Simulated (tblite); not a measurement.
```xyz
20
charge 0, multiplicity 1
C    -3.0265   -2.1593    0.5963
O    -2.0976   -1.1251    0.5008
Al   -1.0680    0.1582    0.4428
C    -0.1737    0.6914   -1.3003
C     0.7012    1.9077   -1.7453
C     1.7845    1.3649   -0.8433
C     1.0352    0.3169   -0.5082
O     0.9214   -0.6455    0.4625
C     2.0485   -0.8509    1.2875
H    -3.7293   -1.9552    1.4082
H    -2.5205   -3.1073    0.7976
H    -3.5871   -2.2485   -0.3376
H    -0.9292    1.0350    1.6862
H    -0.3756    0.0034   -2.1332
H     0.3160    2.8759   -1.4315
H     0.9343    1.9339   -2.8096
H     2.7621    1.7285   -0.5835
H     1.7546   -1.5460    2.0717
H     2.3767    0.0910    1.7346
H     2.8677   -1.2777    0.7011
```

Describe the molecule in this file.

It has 20 atoms: 6 carbon, 11 hydrogen, 1 aluminium and 2 oxygen (C6H11AlO2). This geometry has C1 symmetry. Coordination, clear cases only: 2 C tetrahedral; 1 O linear; 1 O bent.

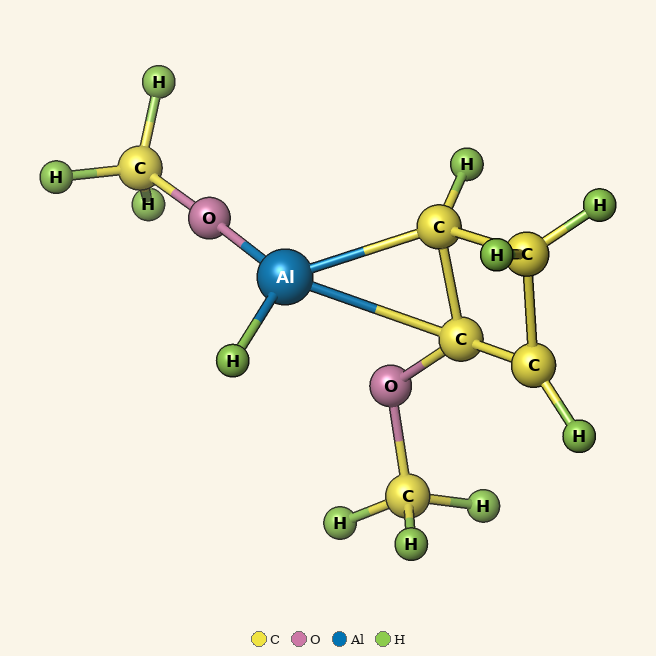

Source: calculation with tblite.

The GFN2-xTB harmonic vibrations run behind this (20 atoms in its input) needed 1.5 s on one thread of Arm Neoverse N1, with a peak memory of 0.18 GiB. The host was shared with other jobs, which can slow a run.
